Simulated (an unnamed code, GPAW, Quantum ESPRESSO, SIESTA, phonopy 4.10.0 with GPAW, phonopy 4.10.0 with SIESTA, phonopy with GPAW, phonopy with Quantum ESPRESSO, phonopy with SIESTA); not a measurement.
# Li3HSe (Pm-3m): modes at Γ in several programs, part 2 of 3

Aim: the zone-centre modes of Li3HSe (Pm-3m) from the forces on displaced atoms, in more than one program.

Quantum ESPRESSO 7.5; DFT LDA, scalar-relativistic, plane waves, JTH PAW pseudopotentials (first level; the others are named where they enter).

So far, highest optical zone-centre mode (no LO-TO term) (cm⁻¹): step 5 (force constants by phonopy, Quantum ESPRESSO LDA (own cell)) 568.

## (7) Displaced cells, GPAW LDA (own cell)

Level of this step: DFT LDA, scalar-relativistic, plane waves, GPAW PAW setups (GPAW).

File forces.py:

```python
import os
import numpy as np
from ase.io import read, write
from gpaw import GPAW, PW, FermiDirac
from glob import glob
from ase.parallel import parprint, world

def calculator(label):
    return GPAW(mode=PW(650), xc='LDA', kpts={'size': (6, 6, 6), 'gamma': True}, occupations=FermiDirac(0.01),
                convergence={'forces': 1e-4, 'density': 1e-7}, maxiter=200, txt=label + '.txt')

forces = []
for name in sorted(glob('POSCAR-*')):
    atoms = read(name, format='vasp')
    atoms.calc = calculator(name.replace('POSCAR', 'disp'))
    forces.append(atoms.get_forces())
    parprint(name, 'energy', round(atoms.get_potential_energy(), 6), 'eV  largest force', round(float(abs(forces[-1]).max()), 5), 'eV/A', flush=True)
if world.rank == 0:
    np.save('forces.npy', np.array(forces))
```

File POSCAR:

```
H  Se Li
 1.0000000000000000
     4.7034424999999995    0.0000000000000000    0.0000000000000000
     0.0000000000000000    4.7034424999999995    0.0000000000000000
     0.0000000000000000    0.0000000000000000    4.7034424999999995
 H   Se  Li 
   1   1   3
Direct
  0.0000000000000000  0.0000000000000000  0.0000000000000000
  0.5000000000000000  0.5000000000000000  0.5000000000000000
  0.5000000000000000  0.5000000000000000  0.0000000000000000
  0.5000000000000000  0.0000000000000000  0.5000000000000000
  0.0000000000000000  0.5000000000000000  0.5000000000000000
```

File displace.py:

```python
import phonopy
from phonopy.interface.calculator import read_crystal_structure, write_supercells_with_displacements

cell, info = read_crystal_structure('POSCAR', interface_mode='vasp')
ph = phonopy.Phonopy(cell, supercell_matrix=[1, 1, 1], primitive_matrix='P')
ph.generate_displacements(distance=0.01)
write_supercells_with_displacements('vasp', ph.supercell, ph.supercells_with_displacements)
ph.save('phonopy_disp.yaml')
print(len(ph.supercells_with_displacements), 'displaced supercells of', len(ph.supercell), 'atoms')
```

Command:

```bash
> python displace.py
> mpirun -n 4 gpaw python forces.py
```

The log of the run:

```text
POSCAR-001 energy -16.191491 eV  largest force 0.00739 eV/A
POSCAR-002 energy -16.19111 eV  largest force 0.07315 eV/A
POSCAR-003 energy -16.191297 eV  largest force 0.05389 eV/A
```

Numbers from this step:

```
net force left over, by displaced cell : 0, 0, 0 eV/Å
```

The largest force components lie between 0.0074 and 0.073 eV/Å. The forces are taken at 650 eV, well under the cutoff of the relaxation, so they carry a larger basis error.

## (8) Force constants by phonopy, GPAW LDA (own cell)

File phonons.py:

```python
import numpy as np
import phonopy

ph = phonopy.load('phonopy_disp.yaml', produce_fc=False, is_nac=False)
f = np.load('forces.npy')
ph.forces = f - f.mean(axis=1, keepdims=True)
ph.produce_force_constants()
ph.symmetrize_force_constants()
ph.run_qpoints([[0, 0, 0]])
print('THz', np.round(ph.qpoints.frequencies[0], 3))
ph.set_irreps([0, 0, 0], degeneracy_tolerance=0.05)
ph.show_irreps()
```

Command:

```bash
> python phonons.py
```

The log of the run:

```text
THz [-11.494 -11.494 -11.494  -4.247  -4.247  -4.247   0.      0.      0.
   6.626   6.626   6.626  16.998  16.998  16.998]

-------------------------------
  Irreducible representations
-------------------------------
q-point: [0. 0. 0.]
Point group: m-3m
Point group at q-point: m-3m

Original rotation matrices:

     1         2         3         4         5         6
 --------  --------  --------  --------  --------  --------
  1  0  0  -1  0  0   0 -1  0   0  1  0  -1  0  0   1  0  0
  0  1  0   0 -1  0   1  0  0  -1  0  0   0 -1  0   0  1  0
  0  0  1   0  0 -1   0  0  1   0  0 -1   0  0  1   0  0 -1

     7         8         9        10        11        12
 --------  --------  --------  --------  --------  --------
  0  1  0   0 -1  0   1  0  0  -1  0  0   0 -1  0   0  1  0
 -1  0  0   1  0  0   0 -1  0   0  1  0  -1  0  0   1  0  0
  0  0  1   0  0 -1   0  0 -1   0  0  1   0  0 -1   0  0  1

    13        14        15        16        17        18
 --------  --------  --------  --------  --------  --------
 -1  0  0   1  0  0   0  1  0   0 -1  0   0  0  1   0  0 -1
  0  1  0   0 -1  0   1  0  0  -1  0  0   1  0  0  -1  0  0
  0  0 -1   0  0  1   0  0 -1   0  0  1   0  1  0   0 -1  0

    19        20        21        22        23        24
 --------  --------  --------  --------  --------  --------
  0  0  1   0  0 -1   0  0  1   0  0 -1   0  0  1   0  0 -1
  0 -1  0   0  1  0  -1  0  0   1  0  0   0  1  0   0 -1  0
  1  0  0  -1  0  0   0 -1  0   0  1  0  -1  0  0   1  0  0

    25        26        27        28        29        30
 --------  --------  --------  --------  --------  --------
  0  0 -1   0  0  1   0  0 -1   0  0  1   0  0 -1   0  0  1
  1  0  0  -1  0  0   0 -1  0   0  1  0  -1  0  0   1  0  0
  0 -1  0   0  1  0  -1  0  0   1  0  0   0  1  0   0 -1  0

    31        32        33        34        35        36
 --------  --------  --------  --------  --------  --------
  0  0 -1   0  0  1   0  1  0   0 -1  0   1  0  0  -1  0  0
[...]
37        38        39        40        41        42
 --------  --------  --------  --------  --------  --------
[...]
43        44        45        46        47        48
 --------  --------  --------  --------  --------  --------
[...]
Transformation matrix:

 1.000  0.000  0.000
 0.000  1.000  0.000
 0.000  0.000  1.000

Rotation matrices after transformation matrix:

     E         i        C4        S4       C4^2       sgh
 --------  --------  --------  --------  --------  --------
[...]
C4        S4       C4^2       sgh       C2        sgd
 --------  --------  --------  --------  --------  --------
[...]
C4^2       sgh       C2        sgd       C3        S6
 --------  --------  --------  --------  --------  --------
[...]
C2        sgd       C3        S6        C4        S4
 --------  --------  --------  --------  --------  --------
[...]
C3        S6        C2        sgd       C3        S6
 --------  --------  --------  --------  --------  --------
[...]
C4        S4        C3        S6        C4        S4
 --------  --------  --------  --------  --------  --------
[...]
0  1  0   0 -1  0   0  0  1   0  0 -1   0  0  1   0  0 -1
  1  0  0  -1  0  0   1  0  0  -1  0  0   0 -1  0   0  1  0

    C3        S6        C2        sgd       C3        S6
 --------  --------  --------  --------  --------  --------
  0 -1  0   0  1  0  -1  0  0   1  0  0   0 -1  0   0  1  0
  0  0  1   0  0 -1   0  0  1   0  0 -1   0  0 -1   0  0  1
 -1  0  0   1  0  0   0  1  0   0 -1  0   1  0  0  -1  0  0

    C2        sgd       C3        S6        C4        S4
 --------  --------  --------  --------  --------  --------
 -1  0  0   1  0  0   0  1  0   0 -1  0   1  0  0  -1  0  0
  0  0 -1   0  0  1   0  0 -1   0  0  1   0  0 -1   0  0  1
  0 -1  0   0  1  0  -1  0  0   1  0  0   0  1  0   0 -1  0

Character table:

  1 ( -11.494): T1u
    ( 3,   0.0) ( 3, 180.0) ( 1,   0.0) ( 1, 180.0) ( 1, 180.0) ( 1,   0.0)
    ( 1,   0.0) ( 1, 180.0) ( 1, 180.0) ( 1,   0.0) ( 1, 180.0) ( 1,   0.0)
    ( 1, 180.0) ( 1,   0.0) ( 1, 180.0) ( 1,   0.0) ( 0,   0.0) ( 0,   0.0)
    ( 1, 180.0) ( 1,   0.0) ( 0,   0.0) ( 0,   0.0) ( 1,   0.0) ( 1, 180.0)
    ( 0,   0.0) ( 0,   0.0) ( 1, 180.0) ( 1,   0.0) ( 0,   0.0) ( 0,   0.0)
    ( 1,   0.0) ( 1, 180.0) ( 0,   0.0) ( 0,   0.0) ( 1,   0.0) ( 1, 180.0)
    ( 0,   0.0) ( 0,   0.0) ( 1, 180.0) ( 1,   0.0) ( 0,   0.0) ( 0,   0.0)
    ( 1, 180.0) ( 1,   0.0) ( 0,   0.0) ( 0,   0.0) ( 1,   0.0) ( 1, 180.0)

  4 (  -4.247): T2u
    ( 3,   0.0) ( 3, 180.0) ( 1, 180.0) ( 1,   0.0) ( 1, 180.0) ( 1,   0.0)
    ( 1, 180.0) ( 1,   0.0) ( 1, 180.0) ( 1,   0.0) ( 1,   0.0) ( 1, 180.0)
    ( 1, 180.0) ( 1,   0.0) ( 1,   0.0) ( 1, 180.0) ( 0,   0.0) ( 0,   0.0)
    ( 1,   0.0) ( 1, 180.0) ( 0,   0.0) ( 0,   0.0) ( 1, 180.0) ( 1,   0.0)
    ( 0,   0.0) ( 0,   0.0) ( 1,   0.0) ( 1, 180.0) ( 0,   0.0) ( 0,   0.0)
    ( 1, 180.0) ( 1,   0.0) ( 0,   0.0) ( 0,   0.0) ( 1, 180.0) ( 1,   0.0)
    ( 0,   0.0) ( 0,   0.0) ( 1,   0.0) ( 1, 180.0) ( 0,   0.0) ( 0,   0.0)
    ( 1,   0.0) ( 1, 180.0) ( 0,   0.0) ( 0,   0.0) ( 1, 180.0) ( 1,   0.0)

  7 (  -0.000): T1u
[...]
10 (   6.626): T1u
[...]
13 (  16.998): T1u
    ( 3,   0.0) ( 3, 180.0) ( 1,   0.0) ( 1, 180.0) ( 1, 180.0) ( 1,   0.0)
    ( 1,   0.0) ( 1, 180.0) ( 1, 180.0) ( 1,   0.0) ( 1, 180.0) ( 1,   0.0)
    ( 1, 180.0) ( 1,   0.0) ( 1, 180.0) ( 1,   0.0) ( 0,   0.0) ( 0,   0.0)
    ( 1, 180.0) ( 1,   0.0) ( 0,   0.0) ( 0,   0.0) ( 1,   0.0) ( 1, 180.0)
    ( 0,   0.0) ( 0,   0.0) ( 1, 180.0) ( 1,   0.0) ( 0,   0.0) ( 0,   0.0)
    ( 1,   0.0) ( 1, 180.0) ( 0,   0.0) ( 0,   0.0) ( 1,   0.0) ( 1, 180.0)
    ( 0,   0.0) ( 0,   0.0) ( 1, 180.0) ( 1,   0.0) ( 0,   0.0) ( 0,   0.0)
    ( 1, 180.0) ( 1,   0.0) ( 0,   0.0) ( 0,   0.0) ( 1,   0.0) ( 1, 180.0)
```

Worked out from the results:

* highest optical zone-centre mode (no LO-TO term): 567.0 cm⁻¹
* lowest optical zone-centre mode: -383.4 cm⁻¹

No LO-TO term; unit eigenvectors of the mass-weighted matrix. Modes at Γ, with each element's share of the kinetic energy (negative means imaginary):

| mode | frequency (cm⁻¹) | symmetry | H % | Se % | Li % |
| --- | --- | --- | --- | --- | --- |
| 1 | -383.4 | T1u | 67 | 2 | 31 |
| 2 | -383.4 | T1u | 67 | 2 | 31 |
| 3 | -383.4 | T1u | 67 | 2 | 31 |
| 4 | -141.7 | T2u | 0 | 0 | 100 |
| 5 | -141.7 | T2u | 0 | 0 | 100 |
| 6 | -141.7 | T2u | 0 | 0 | 100 |
| 7 | 0.0 | T1u | 1 | 78 | 21 |
| 8 | 0.0 | T1u | 1 | 78 | 21 |
| 9 | 0.0 | T1u | 1 | 78 | 21 |
| 10 | 221.0 | T1u | 32 | 13 | 55 |
| 11 | 221.0 | T1u | 32 | 13 | 55 |
| 12 | 221.0 | T1u | 32 | 13 | 55 |
| 13 | 567.0 | T1u | 0 | 7 | 93 |
| 14 | 567.0 | T1u | 0 | 7 | 93 |
| 15 | 567.0 | T1u | 0 | 7 | 93 |

The highest optical mode goes from 568.1 cm⁻¹ in the first level to 567.0 cm⁻¹, in a cell 1.0 % larger.

## (9) The two compared: Quantum ESPRESSO LDA JTH PAW 50 (own cell) and GPAW LDA 650 (own cell)

Modes are matched by rank at each shared wavevector, so modes of unlike symmetry can be paired where their order differs.

Numbers from this step:

| Item | Value |
| --- | --- |
| root-mean-square difference | 1.22 cm⁻¹ |
| largest difference | 1.97 cm⁻¹ |

Mode numbers are those of the first run; the acoustic modes at Γ are left out. Frequencies side by side, by row:

| q (reciprocal lattice) | mode | Quantum ESPRESSO LDA JTH PAW 50 (own cell) (cm⁻¹) | GPAW LDA 650 (own cell) (cm⁻¹) |
| --- | --- | --- | --- |
| 0 0 0 | 1 | -385.4 | -383.4 |
| 0 0 0 | 2 | -385.4 | -383.4 |
| 0 0 0 | 3 | -385.4 | -383.4 |
| 0 0 0 | 4 | -142.1 | -141.7 |
| 0 0 0 | 5 | -142.1 | -141.7 |
| 0 0 0 | 6 | -142.1 | -141.7 |
| 0 0 0 | 10 | 221.8 | 221 |
| 0 0 0 | 11 | 221.8 | 221 |
| 0 0 0 | 12 | 221.8 | 221 |
| 0 0 0 | 13 | 568.1 | 567 |
| 0 0 0 | 14 | 568.1 | 567 |
| 0 0 0 | 15 | 568.1 | 567 |

The largest difference on the solved modes is 1.97 cm⁻¹, 0.35 % of the first level's highest frequency.

## (10) Forces on displaced atoms, SIESTA LDA TZP

Strictly confined atomic orbitals (TZP) keep the basis small; forces then carry an error of the basis and a ripple from the real-space grid.

This step: DFT LDA, numerical atomic orbitals (TZP), PseudoDojo norm-conserving pseudopotentials converted to PSML (SIESTA 5.4.2).

File forces.py:

```python
import os
import numpy as np
from ase.io import read, write
from ase.units import Rydberg
from ase.calculators.siesta import Siesta
from ase.calculators.siesta.parameters import Species
from glob import glob

def calculator(label):
    return Siesta(label='siesta', directory=label, command='mpirun -n 4 siesta < PREFIX.fdf > PREFIX.out', xc='PW92', basis_set='TZP',
                  energy_shift=0.002 * Rydberg, mesh_cutoff=800 * Rydberg, spin='non-polarized', pseudo_path=os.path.abspath('pseudo'), symlink_pseudos=True,
                  species=[Species(symbol=e, basis_set='TZP', pseudopotential=e + '.psml') for e in ['H', 'Se', 'Li']],
                  fdf_arguments={'kgrid.MonkhorstPack': ['6 0 0 0.0', '0 6 0 0.0', '0 0 6 0.0'], 'SCF.DM.Tolerance': 1e-6, 'MaxSCFIterations': 200, 'SCF.MustConverge': True,
                                 'ElectronicTemperature': '0.01 eV', 'SCF.Mixer.Weight': 0.2, 'SCF.Mixer.History': 8, 'Diag.ParallelOverK': True, 'PAO.Polarization.NonPerturbative': True,
                                 'Grid.CellSampling': ['0.5 0.5 0.0', '0.5 0.0 0.5', '0.0 0.5 0.5']})

forces = []
for name in sorted(glob('POSCAR-*')):
    atoms = read(name, format='vasp')
    atoms.calc = calculator(name.replace('POSCAR', 'disp'))
    forces.append(atoms.get_forces())
    print(name, 'energy', round(atoms.get_potential_energy(), 6), 'eV  largest force', round(float(abs(forces[-1]).max()), 5), 'eV/A', flush=True)
np.save('forces.npy', np.array(forces))
```

File POSCAR:

```
H  Se Li
 1.0000000000000000
     4.6875827999999995    0.0000000000000000    0.0000000000000000
     0.0000000000000000    4.6875827999999995    0.0000000000000000
     0.0000000000000000    0.0000000000000000    4.6875827999999995
 H   Se  Li 
   1   1   3
Direct
  0.0000000000000000  0.0000000000000000  0.0000000000000000
  0.5000000000000000  0.5000000000000000  0.5000000000000000
  0.5000000000000000  0.5000000000000000  0.0000000000000000
  0.5000000000000000  0.0000000000000000  0.5000000000000000
  0.0000000000000000  0.5000000000000000  0.5000000000000000
```

displace.py is that of step 7.

Command:

```bash
> python displace.py
> python forces.py
```

The log of the run:

```text
POSCAR-001 energy -3895.975413 eV  largest force 0.00794 eV/A
POSCAR-002 energy -3895.97501 eV  largest force 0.079 eV/A
POSCAR-003 energy -3895.975202 eV  largest force 0.05997 eV/A
```

Hardware: 4 MPI ranks.

Numbers from this step:

```
net force left over, by displaced cell : 5.00e-4, 8.00e-5, 4.00e-5 eV/Å
```

The largest force components lie between 0.0079 and 0.079 eV/Å.

## (11) Force constants by phonopy, SIESTA LDA TZP

phonons.py is that of step 8.

Command:

```bash
> python phonons.py
```

The log of the run:

```text
THz [-10.695 -10.695 -10.695  -4.06   -4.06   -4.06   -0.      0.      0.
   7.504   7.504   7.504  17.932  17.932  17.932]

-------------------------------
  Irreducible representations
-------------------------------
q-point: [0. 0. 0.]
Point group: m-3m
Point group at q-point: m-3m

Original rotation matrices:

     1         2         3         4         5         6
 --------  --------  --------  --------  --------  --------
  1  0  0  -1  0  0   0 -1  0   0  1  0  -1  0  0   1  0  0
  0  1  0   0 -1  0   1  0  0  -1  0  0   0 -1  0   0  1  0
  0  0  1   0  0 -1   0  0  1   0  0 -1   0  0  1   0  0 -1

     7         8         9        10        11        12
 --------  --------  --------  --------  --------  --------
[...]
13        14        15        16        17        18
 --------  --------  --------  --------  --------  --------
[...]
37        38        39        40        41        42
[...]
43        44        45        46        47        48
[...]
Transformation matrix:

 1.000  0.000  0.000
[...]
C2        sgd       C3        S6        C4        S4
[...]
C3        S6        C2        sgd       C3        S6
[...]
C4        S4        C3        S6        C4        S4
[...]
C3        S6        C2        sgd       C3        S6
 --------  --------  --------  --------  --------  --------
[...]
C2        sgd       C3        S6        C4        S4
 --------  --------  --------  --------  --------  --------
[...]
0  0 -1   0  0  1   0  0 -1   0  0  1   0  0 -1   0  0  1
  0 -1  0   0  1  0  -1  0  0   1  0  0   0  1  0   0 -1  0

Character table:

  1 ( -10.695): T1u
    ( 3,   0.0) ( 3, 180.0) ( 1,   0.0) ( 1, 180.0) ( 1, 180.0) ( 1,   0.0)
    ( 1,   0.0) ( 1, 180.0) ( 1, 180.0) ( 1,   0.0) ( 1, 180.0) ( 1,   0.0)
    ( 1, 180.0) ( 1,   0.0) ( 1, 180.0) ( 1,   0.0) ( 0,   0.0) ( 0,   0.0)
[...]
4 (  -4.060): T2u
[...]
7 (  -0.000): T1u
[...]
10 (   7.504): T1u
[...]
13 (  17.932): T1u
[...]
( 0,   0.0) ( 0,   0.0) ( 1, 180.0) ( 1,   0.0) ( 0,   0.0) ( 0,   0.0)
    ( 1, 180.0) ( 1,   0.0) ( 0,   0.0) ( 0,   0.0) ( 1,   0.0) ( 1, 180.0)
```

Numbers from this step:

| Property | Result |
| --- | --- |
| highest optical zone-centre mode (no LO-TO term) | 598.1 cm⁻¹ |
| lowest optical zone-centre mode | -356.7 cm⁻¹ |

No LO-TO term; unit eigenvectors of the mass-weighted matrix. The modes at Γ (shares of kinetic energy by element, %) (negative means imaginary):

| mode | frequency (cm⁻¹) | symmetry | H % | Se % | Li % |
| --- | --- | --- | --- | --- | --- |
| 1 | -356.7 | T1u | 61 | 2 | 37 |
| 2 | -356.7 | T1u | 61 | 2 | 37 |
| 3 | -356.7 | T1u | 61 | 2 | 37 |
| 4 | -135.4 | T2u | 0 | 0 | 100 |
| 5 | -135.4 | T2u | 0 | 0 | 100 |
| 6 | -135.4 | T2u | 0 | 0 | 100 |
| 7 | 0.0 | T1u | 1 | 78 | 21 |
| 8 | 0.0 | T1u | 1 | 78 | 21 |
| 9 | 0.0 | T1u | 1 | 78 | 21 |
| 10 | 250.3 | T1u | 38 | 13 | 49 |
| 11 | 250.3 | T1u | 38 | 13 | 49 |
| 12 | 250.3 | T1u | 38 | 13 | 49 |
| 13 | 598.1 | T1u | 0 | 6 | 94 |
| 14 | 598.1 | T1u | 0 | 6 | 94 |
| 15 | 598.1 | T1u | 0 | 6 | 94 |

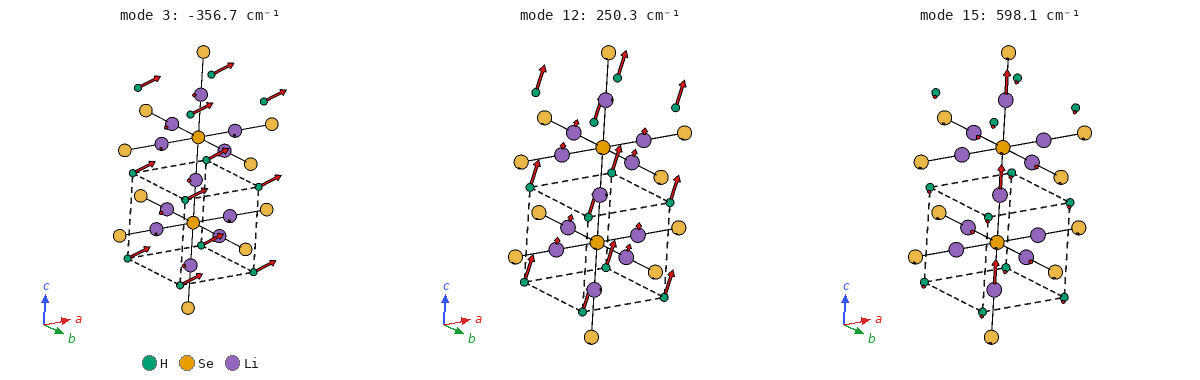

Displacement patterns of modes 3, 12 and 15 at Γ; arrows are exaggerated. 1×1×2 cells are drawn. Some periodic images of atoms are drawn too.

The highest optical mode goes from 568 cm⁻¹ in the first level to 598 cm⁻¹ in the same cell.

## (12) The two compared: Quantum ESPRESSO LDA JTH PAW 50 (own cell) and SIESTA LDA TZP

Numbers from this step:

```yaml
root_mean_square_difference: 25.4 cm⁻¹
largest_difference: 30.03 cm⁻¹
```

Optical modes, paired by symmetry label. Frequencies side by side, by row:

| q (reciprocal lattice) | mode | Quantum ESPRESSO LDA JTH PAW 50 (own cell) (cm⁻¹) | SIESTA LDA TZP (cm⁻¹) |
| --- | --- | --- | --- |
| 0 0 0 | 1 | -385.4 | -356.7 |
| 0 0 0 | 2 | -385.4 | -356.7 |
| 0 0 0 | 3 | -385.4 | -356.7 |
| 0 0 0 | 4 | -142.1 | -135.4 |
| 0 0 0 | 5 | -142.1 | -135.4 |
| 0 0 0 | 6 | -142.1 | -135.4 |
| 0 0 0 | 10 | 221.8 | 250.3 |
| 0 0 0 | 11 | 221.8 | 250.3 |
| 0 0 0 | 12 | 221.8 | 250.3 |
| 0 0 0 | 13 | 568.1 | 598.1 |
| 0 0 0 | 14 | 568.1 | 598.1 |
| 0 0 0 | 15 | 568.1 | 598.1 |

The largest difference on the solved modes is 30.0 cm⁻¹, 5.3 % of the first level's highest frequency, on a mode that goes from 568 to 598 cm⁻¹.

## (13) Forces on displaced atoms, GPAW LDA szp(dzp)

Atomic orbitals (szp(dzp)) on a grid make a smaller and less complete basis than plane waves.

This step: DFT LDA, scalar-relativistic, numerical atomic orbitals (szp(dzp)), GPAW PAW setups (GPAW 26.7.0).

File forces.py:

```python
import os
import numpy as np
from ase.io import read, write
from gpaw import GPAW, FermiDirac
from glob import glob
from ase.parallel import parprint, world

def calculator(label):
    return GPAW(mode='lcao', basis='szp(dzp)', h=0.14, xc='LDA', kpts={'size': (6, 6, 6), 'gamma': True},
                occupations=FermiDirac(0.01), convergence={'density': 1e-7}, maxiter=200, txt=label + '.txt')

forces = []
for name in sorted(glob('POSCAR-*')):
    atoms = read(name, format='vasp')
    atoms.calc = calculator(name.replace('POSCAR', 'disp'))
    forces.append(atoms.get_forces())
    parprint(name, 'energy', round(atoms.get_potential_energy(), 6), 'eV  largest force', round(float(abs(forces[-1]).max()), 5), 'eV/A', flush=True)
if world.rank == 0:
    np.save('forces.npy', np.array(forces))
```

POSCAR is that of step 10.

displace.py is that of step 10.

Command:

```bash
> python displace.py
> mpirun -n 4 gpaw python forces.py
```

The log of the run:

```text
POSCAR-001 energy -15.240886 eV  largest force 0.00944 eV/A
POSCAR-002 energy -15.240424 eV  largest force 0.09212 eV/A
POSCAR-003 energy -15.240654 eV  largest force 0.06847 eV/A
```

Hardware: 4 MPI ranks.

Worked out from the results:

```
net force left over, by displaced cell : 0.00445, 0.00425, 5.60e-4 eV/Å
```

The largest force components lie between 0.0094 and 0.092 eV/Å. The forces don't sum to zero: up to 0.0044 eV/Å is left over, a ripple of the grid that the frequencies inherit.

(Part 2 of 3 ends here.)

[Host names and launcher messages were left out of these logs when they were recorded.]

[Logs are printed without paths, hosts, clocks, repeated set-up lines and the standing remarks that a program may print on its own settings, such as how far it seeks lower states.]

[Hosts, paths, dates, database ids (printed as entryN), source tags and the programs' standing remarks are cut or masked in the printed files.]
